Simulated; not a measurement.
PbTe: single-point calculation

- system: PbTe (Fm-3m, 2 atoms in the cell)
- method: DFT, PBE, plane waves, PAW

The structure was built on a prototype by a generator. The run did not end well. The geometry comes from this level: r2SCAN.

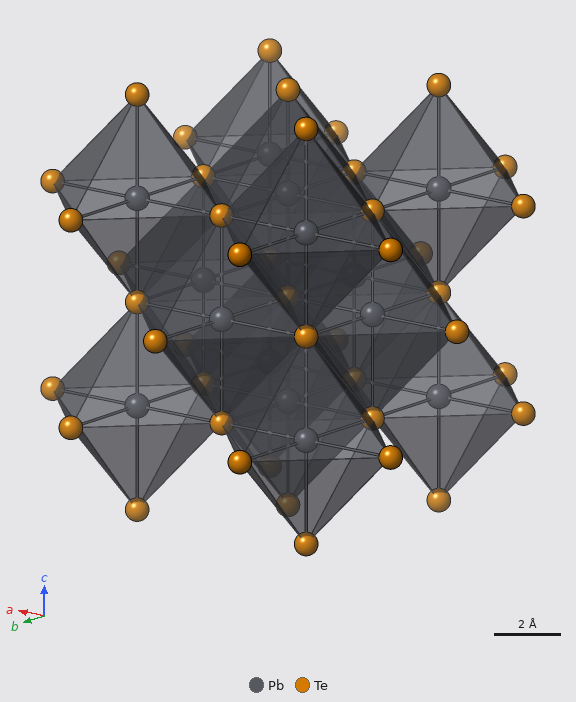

Figure 1. The structure as given in the input (polyhedral view of the cell 4 times as large as that of the calculation, set on its symmetry axes, seen at an oblique angle; polyhedra are completed across the faces of the cell). An atom can appear more than once, as a periodic image.

Input
```yaml
crystal:
  lattice:
    - [0.0, 3.2678368418, 3.2678368418]
    - [3.2678368418, 0.0, 3.2678368418]
    - [3.2678368418, 3.2678368418, 0.0]
  atoms:
    - { symbol: Pb, position: [0.0, 0.0, 0.0] }
    - { symbol: Te, position: [0.5, 0.5, 0.5] }
kpoints:
  mp_grid: { grid: [6, 6, 6] }
hamiltonian:
  xc: pbe
scf:
  occupations: { method: fixed }
output:
  optics:
    e_range: [0, 15]
    de: 0.05
    sigma: 0.25
    scissors: -3.8
    scheme: fermi_dirac
    bands: scf
```

Hardware: 4 threads of Arm Neoverse V2, 24 GiB of memory available, shared host.

Launched with:
```bash
dft run input.yaml --threads 4 --pin off --max-ram 3686MiB --backend cpu --events-out ev --progress --plain --runs-dir out
```

The program's output
```
Engine: dft, aarch64-unknown-linux-gnu
Pseudopotentials: kind: paw
Pseudopotential: Pb, paw, valence charge 14, recommended cutoff 420 eV (normal), Pb.paw
Pseudopotential: Te, paw, valence charge 16, recommended cutoff 420 eV (normal), Te.paw
Functional definition: PBE
  parameter kappa = 0.804
  parameter beta = 0.06672455060314922
  exchange = pbe_x(kappa = kappa, mu = beta*pi^2/3)
  correlation = pbe_c(beta = beta)
Crystal: 2 atoms, lattice volume = 69.793 Å³
Basis set: ecut = 420 eV, 1363 PW (Γ)
Bands: 19, of which v1, the nominal top of the filled ones, is band 15 counted from 1 (14 counted from 0)
Symmetry: 48 space group operations
Space group: Fm-3m (ITA 225), of the structure as read, at distance tolerance 4.1e-5 Å
k-points: 16 of 216
Non-local potential: Pb, projectors of the file, l = 0: 2, l = 1: 2, l = 2: 2, l = 3: 2
Non-local potential: Te, projectors of the file, l = 0: 2, l = 1: 2, l = 2: 2, l = 3: 2
PAW form: soft (Blöchl's): semilocal exchange-correlation on the pseudo side does not see the compensation charge
PAW one-centre angular grid: Pb, 590 points (default); XC on 64 Gauss nodes
PAW one-centre angular grid: Te, 590 points (default); XC on 64 Gauss nodes
Initial density: superposition of atomic densities (neutral atoms: chi_scale 0, normalization atom), corrected by the library's trained network
Initial wavefunctions: pseudopotential atomic-orbital guess
Functional: x = pbe(κ = 0.804, μ = 0.2195149727645171), c = pbe(β = 0.06672455060314922)
SCF iter   1: F=—  HF=-18887.186703 eV  |F-HF|=—  |Δ(HF+E_count)|=         —  Δρ=4.81e-4  dr2=1.81e-4  ethr=1.77e-3  ⟨swp⟩=4.9  Hψ=1278  notcnv=0  defer=24
preconditioner: auto → none  [insulator: Δε(μ)=0.797 eV  Ē_g=14.635 eV  n_scr=14 (ndim 8)  ℏωp=19.9 eV  f_vac=0.017  ε∞_Penn≈2.8]
SCF iter   2: F=—  HF=-18887.184925 eV  |F-HF|=—  |Δ(HF+E_count)|=   1.78e-3  Δρ=3.60e-4  dr2=7.45e-5  ethr=6.04e-7  ⟨swp⟩=3.0  Hψ=838  notcnv=0  defer=27
SCF iter   3: F=—  HF=-18887.184925 eV  |F-HF|=—  |Δ(HF+E_count)|=   8.56e-7  Δρ=1.70e-4  dr2=1.25e-5  ethr=2.48e-7  ⟨swp⟩=2.0  Hψ=434  notcnv=0  defer=24
SCF iter   4: F=—  HF=-18887.184956 eV  |F-HF|=—  |Δ(HF+E_count)|=   3.05e-5  Δρ=6.07e-5  dr2=2.65e-6  ethr=4.16e-8  ⟨swp⟩=2.0  Hψ=548  notcnv=0  defer=22
SCF iter   5: F=—  HF=-18887.184953 eV  |F-HF|=—  |Δ(HF+E_count)|=   2.64e-6  Δρ=2.59e-5  dr2=5.26e-7  ethr=8.84e-9  ⟨swp⟩=2.0  Hψ=544  notcnv=0  defer=6
SCF iter   6: F=—  HF=-18887.184953 eV  |F-HF|=—  |Δ(HF+E_count)|=   8.63e-8  Δρ=8.65e-6  dr2=5.13e-8  ethr=1.75e-9  ⟨swp⟩=2.1  Hψ=476  notcnv=0  defer=6
SCF iter   7: F=—  HF=-18887.184953 eV  |F-HF|=—  |Δ(HF+E_count)|=   3.16e-8  Δρ=1.72e-6  dr2=1.87e-9  ethr=1.71e-10  ⟨swp⟩=2.1  Hψ=541  notcnv=0  defer=6
SCF iter   8: F=—  HF=-18887.184953 eV  |F-HF|=—  |Δ(HF+E_count)|=   1.40e-9  Δρ=2.94e-7  dr2=6.95e-11  ethr=6.23e-12  ⟨swp⟩=2.0  Hψ=544  notcnv=0  defer=6
SCF iter   9: F=-18887.184953 eV  HF=-18887.184953 eV  |F-HF|=7.28e-12  |Δ(HF+E_count)|=  3.64e-11  Δρ=4.60e-8  dr2=1.67e-12  ethr=1.00e-12  ⟨swp⟩=5.7  Hψ=1354  notcnv=0
SCF 1 converged in 9 iterations: F = -18887.184953 eV  dr2 = 1.67e-12
  greatest PAW one-centre occupation: 0.998 electrons in one spin orbital (limit 2), on the Te atom at site 1 (counted from 0), in its partial waves of l = 2
```

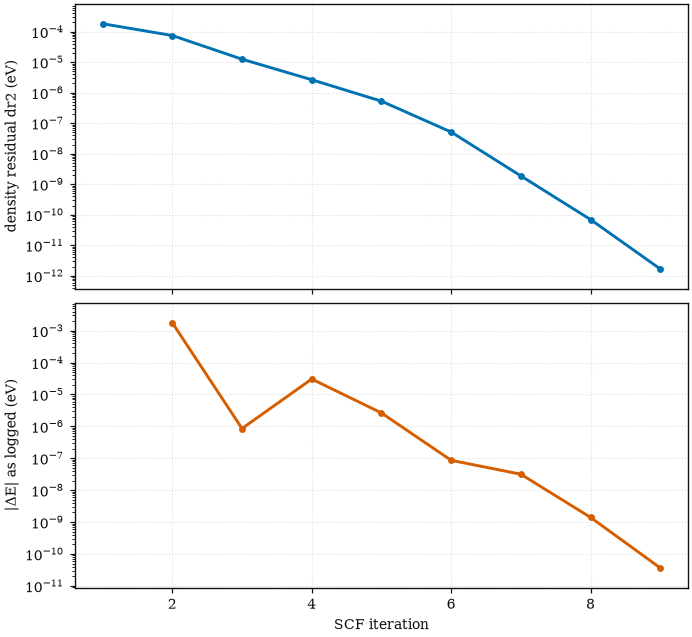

Figure 2. Convergence of the self-consistent field: density residual dr2 and size of the energy change against the SCF iteration. The residual falls at every step. The field converged; the run failed or was cut off later.

```
WARN: output.optics: not made: optics analysis refused: output.optics.scissors = -3.8 eV cannot be applied: the least direct gap is 0.799332 eV, at k = (0.000000, 0.000000, -0.500000) in fractional coordinates (k-point 3, solve channel 0, both counted from 0), and the shift would move that transition to zero photon energy or below. Give a shift above -0.799332 eV, or none. The run goes on to what it still can, and will not end as completed
SCF converged after 9 iterations
Free energy (F): -18887.184953 eV
Harris-Foulkes:  -18887.184953 eV  (|F-HF|=7.28e-12)
Internal energy: -18887.184953 eV  (E = F + TS)
E sigma→0 (E₀):  -18887.184953 eV
Fermi energy:    8.164682 eV
--- Per-component energies (eV) ---
  E_band       = -329.302376
  E_kinetic    = 467.437916
  E_local      = -2436.273169  (includes V_loc(G=0)·N_el)
  E_nonlocal   = 39.756987
  E_hartree    = 1274.261517
  E_xc         = -345.145922
  E_vxc        = -236.539517  (∫ρ·V_xc dr)
  E_paw        = -15066.462637  (= ΣΔE_a)
  E_vpaw       = -712.207395  (= ΣTr[D̂ρ^β])
  E_aug_tail   = -0.000144  (compensation charges beyond the density's cutoff)
  E_ewald      = -2820.759501
  E_smearing   = -0.000000  (= −TS)
  E_closure    = 0.000000  (closes the sum)
  Σ components = -18887.184953   (vs F -18887.184953, Δ=0.00e0)
--- Band table (eV; the first three rows and the last of 16) ---
  k-point 0: bands = ["-27.8660", "-27.8660", "-27.8613", "-27.8613", "-27.8613", "-8.5108", "-8.5108", "-8.5047", "-8.5047", "-8.5047", "-3.5772", "2.4936", "6.9452", "6.9452", "6.9452", "12.2049", "12.2049", "12.2049", "14.0618"]
  k-point 1: bands = ["-27.8660", "-27.8660", "-27.8613", "-27.8613", "-27.8613", "-8.5139", "-8.5139", "-8.5041", "-8.5013", "-8.5013", "-3.3526", "1.8404", "7.0137", "7.0137", "7.2826", "11.0657", "11.3168", "11.3168", "13.9170"]
  k-point 2: bands = ["-27.8659", "-27.8659", "-27.8612", "-27.8611", "-27.8611", "-8.5208", "-8.5208", "-8.5031", "-8.4936", "-8.4936", "-2.7441", "0.5564", "7.2171", "7.2171", "7.8115", "9.6623", "10.0778", "10.0778", "14.8148"]
  k-point 15: bands = ["-27.8662", "-27.8657", "-27.8613", "-27.8609", "-27.8606", "-8.5523", "-8.5089", "-8.5058", "-8.4905", "-8.4825", "-1.9132", "0.4587", "4.2534", "5.0397", "7.0131", "10.9485", "12.5788", "14.0439", "14.0938"]
Error: optics analysis refused: output.optics.scissors = -3.8 eV cannot be applied: the least direct gap is 0.799332 eV, at k = (0.000000, 0.000000, -0.500000) in fractional coordinates (k-point 3, solve channel 0, both counted from 0), and the shift would move that transition to zero photon energy or below. Give a shift above -0.799332 eV, or none
```

Outcome

```tsv
quantity	value
outcome	ended with an error
space group (tolerance 0.01 Å)	Fm-3m (225)
electrons treated	30
free energy	−18887.1850 eV
Fermi energy	8.165 eV
gap on the k-point mesh	0.80 eV
wall time	0.52 s (CPU time 1.6 s)
peak memory	0.32 GiB
```

What went wrong

Some settings of this run were drawn to be unusual or wrong. The run ended with an error: “optics analysis refused: output.optics.scissors = -3.8 eV cannot be applied: the least direct gap is 0.799332 eV, at k = (0.000000, 0.000000, -0.500000) in fractional coordinates (k-point 3, solve channel 0, both counted from 0), and the shift would move that transition to zero photon energy or below …” The program warns: an analysis step after the SCF failed.
